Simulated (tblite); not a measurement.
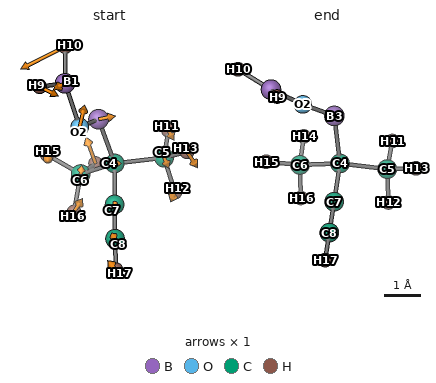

The structure of C5H9B2O (multiplicity 2) before (left) and after (right) a relaxation, at one scale. The orange arrows give the displacements, at their true length.

The picture is a ball-and-stick view, seen from a free direction.

Method: tblite, GFN2-xTB geometry optimisation, gas phase. 

What changed between the two?

The energy falls by 42.0 kcal/mol in 133 geometry steps. The atom that moves furthest after the best rigid fit is H10 (1.44 Å). By element the largest moves are H 1.44 Å, O 0.79 Å, B 0.52 Å, C 0.38 Å. Some distances before and after: O2–B3 1.439 → 1.257 Å, B1–O2 1.469 → 1.323 Å, C5–H13 1.130 → 1.087 Å, C6–H14 1.122 → 1.088 Å. Bond angles that change, for instance: B1–O2–B3 112.9° → 176.3°, O2–B3–C4 118.7° → 129.7°, H9–B1–H10 116.7° → 122.7°. Among other motions, groups turn about C4–C6 by about 40°, B3–C4 by about 40°. The run took 0.68 s on 1 thread of Arm Neoverse V2 (shared host).
